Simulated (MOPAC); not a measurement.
# CH3BFO (SMILES CB([O])F): PM6-DH2X

Aim: the vertical ionisation energy of CH3BFO at PM6-DH2X, from 2 runs. 

The results are computed with MOPAC 23.2.5.

11 further runs of the same task are left out: 11 set aside as unsound or not needed.

### 1 Starting point

The species is CH3BFO (7 atoms), meant as a doublet with charge 0. SMILES: `CB([O])F`. Geometry: optimised at PM6-DH2X.

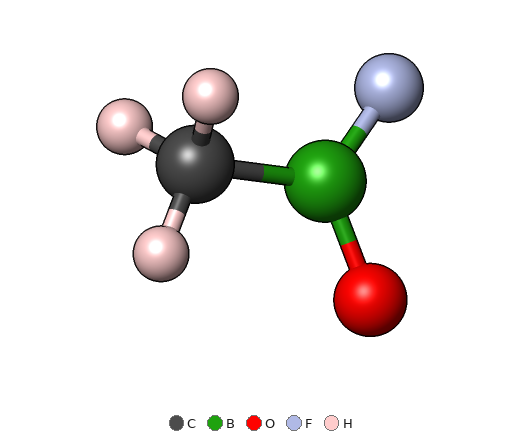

The structure, seen from a chosen angle (carbon dark grey, boron green, oxygen red, fluorine light blue, hydrogen pink).

### 2 Vibrational wavenumbers at PM6-DH2X

Input file job.mop:

```
PM6-DH2X FORCE THERMO(298,398,100) DOUBLET UHF AUX(PRECISION=6) T=10M THREADS=1
job CH3BFO

C     -0.136922 1     0.682566 1    -0.099563 1
B      0.183053 1    -0.856885 1     0.106652 1
O      0.716546 1    -1.170574 1     1.292018 1
F     -0.040088 1    -1.813257 1    -0.795537 1
H      0.137227 1     1.278495 1     0.771454 1
H      0.423096 1     1.035665 1    -0.969406 1
H     -1.208897 1     0.787742 1    -0.285881 1
```

Launch:

```bash
mopac job.mop
```

job.out:

```text
MOPAC v23.2.5
PM6-DH2X CALCULATION RESULTS
[...]
           Empirical Formula: C H3 O B F  =     7 atoms
      MOLECULAR POINT GROUP   :   Cs
[...]
 DIPOLE           X         Y         Z       TOTAL
 POINT-CHG.    -2.053     0.157     0.001     2.058
 HYBRID         0.179    -0.155     0.000     0.236
 SUM           -1.874     0.002     0.001     1.874
          GRADIENT NORM =   0.08636
[...]
         ENERGY IS NOT MEANINGFULL. ZERO POINT ENERGY PRINTED
[...]
 FREQUENCY           -72.71         C 1 -- H 7         +33.7% (-99.9%)      0.1%
[...]
 FREQUENCY           190.18         C 1 -- B 2         +30.9% (268.3%)      1.4%
[...]
 FREQUENCY          1433.20         B 2 -- F 4         +36.8% ( 86.9%)     96.5%
[...]
 FREQUENCY          2690.71         C 1 -- H 6         +49.1% ( 72.2%)     97.4%
[...]
 FREQUENCY          2693.28         C 1 -- H 5         +60.0% ( 79.9%)     99.3%
[...]
 FREQUENCY          2772.61         C 1 -- H 5         +39.1% ( 60.2%)     97.4%
[...]
   TEMP. (K)   PARTITION FUNCTION   H.O.F.    ENTHALPY  HEAT CAPACITY ENTROPY
                                   KCAL/MOL   CAL/MOLE    CAL/K/MOL  CAL/K/MOL
 298.00  VIB.     0.8835D+01                  1469.8964     9.6641     9.2622
         ROT.     0.4234D+05                   888.2803     2.9808    24.1514
         INT.     0.3741D+06                  2358.1767    12.6449    33.4135
         TRA.     0.4588D+27                  1480.4672     4.9680    38.2347
         TOT.                     -117.248    3838.6439    17.6129    71.6482
 298.00  VIB.     0.8835D+01                  1469.8964     9.6641     9.2622
         ROT.     0.4234D+05                   888.2803     2.9808    24.1514
[...]
           FORCE CONSTANT IN CARTESIAN COORDINATES (Millidynes/A)
    ATOM   CHEMICAL       X               Y               Z
   NUMBER   SYMBOL  FORCE CONSTANT  FORCE CONSTANT  FORCE CONSTANT
      1       C        5.995713        6.072940        5.854603
      2       B        5.998027        9.002515        1.559149
      3       O        0.825998        5.217770        0.136152
      4       F        2.511358        4.776806        0.168954
      5       H        1.070813        3.604106        0.528359
      6       H        0.872354        1.333176        2.889866
      7       H        0.872265        1.333362        2.889769
[...]
 * JOB ENDED NORMALLY *
[...]
```

Wall time 0.16 s (1 thread of Arm Neoverse V2, shared host).

### 3 The singlet cation: the energy at PM6-DH2X

Input file calc.mop:

```
CHARGE=1 1SCF DISP PM6-DH2X AUX(PRECISION=9) THREADS=1
PM6-DH2X energy

C     -0.136922 1     0.682566 1    -0.099563 1
B      0.183053 1    -0.856885 1     0.106652 1
O      0.716546 1    -1.170574 1     1.292018 1
F     -0.040088 1    -1.813257 1    -0.795537 1
H      0.137227 1     1.278495 1     0.771454 1
H      0.423096 1     1.035665 1    -0.969406 1
H     -1.208897 1     0.787742 1    -0.285881 1
```

Launch:

```bash
mopac calc.mop
```

calc.out:

```text
MOPAC v23.2.5
PM6-DH2X CALCULATION RESULTS
[...]
           Empirical Formula: C H3 O B F  =     7 atoms
      MOLECULAR POINT GROUP   :   Cs
[...]
     SCF FIELD WAS ACHIEVED
[...]
                              SUM =        169.83970 KCAL/MOL = FINAL HEAT OF FORMATION
          TOTAL ENERGY            =       -969.86745 EV
          ELECTRONIC ENERGY       =      -2227.63633 EV
          CORE-CORE REPULSION     =       1257.76887 EV
          COSMO AREA              =         91.46 SQUARE ANGSTROMS
          COSMO VOLUME            =         73.96 CUBIC ANGSTROMS
          IONIZATION POTENTIAL    =         19.116362 EV
          HOMO LUMO ENERGIES (EV) =        -19.116-11.710
          NO. OF FILLED LEVELS    =         11
          MOLECULAR WEIGHT        =         60.8425         POINT GROUP:  Cs
[...]
                             CARTESIAN COORDINATES
   1    C       -0.136922000     0.682566000    -0.099563000
   2    B        0.183053000    -0.856885000     0.106652000
   3    O        0.716546000    -1.170574000     1.292018000
   4    F       -0.040088000    -1.813257000    -0.795537000
   5    H        0.137227000     1.278495000     0.771454000
   6    H        0.423096000     1.035665000    -0.969406000
   7    H       -1.208897000     0.787742000    -0.285881000
           Empirical Formula: C H3 O B F  =     7 atoms
      MOLECULAR POINT GROUP   :   Cs
[...]
              NET ATOMIC CHARGES AND DIPOLE CONTRIBUTIONS
  ATOM NO.   TYPE          CHARGE      No. of ELECS.   s-Pop       p-Pop
    1          C          -0.269548        4.2695     1.14311     3.12643
    2          B           0.526033        2.4740     0.93424     1.53973
    3          O           0.074672        5.9253     1.88671     4.03862
    4          F          -0.057207        7.0572     1.95798     5.09922
    5          H           0.223941        0.7761     0.77606
    6          H           0.251168        0.7488     0.74883
    7          H           0.250941        0.7491     0.74906
 DIPOLE           X         Y         Z       TOTAL
 POINT-CHG.    -0.711     4.639    -0.001     4.693
 HYBRID         0.062    -0.316     0.034     0.324
 SUM           -0.649     4.323     0.033     4.371
[...]
 * JOB ENDED NORMALLY *
[...]
```

Wall time 0.02 s (1 thread of Arm Neoverse V2, shared host).

### 4 Results

Level: PM6-DH2X.

```
                                          quantity                 value
                run 2, PM6-DH2X: heat of formation       -117.2 kcal/mol
       run 2, PM6-DH2X: lowest harmonic wavenumber  73i cm⁻¹ (imaginary)
      run 2, PM6-DH2X: highest harmonic wavenumber             2773 cm⁻¹
                      singlet cation: total energy          -35.64197 Eh
                       singlet cation: HOMO energy             -19.12 eV
                       singlet cation: LUMO energy             -11.71 eV
                     singlet cation: HOMO–LUMO gap               7.41 eV
                 singlet cation: dispersion energy          -0.63 kJ/mol
                 singlet cation: heat of formation        169.8 kcal/mol
vertical ionisation energy (to the singlet cation)             12.449 eV
```

Removing an electron at fixed nuclei costs 12.45 eV (1201 kJ/mol). Only the singlet of the ionised species was computed; a triplet could lie lower. 1 mode is imaginary (lowest 73i cm⁻¹): a first-order saddle point.
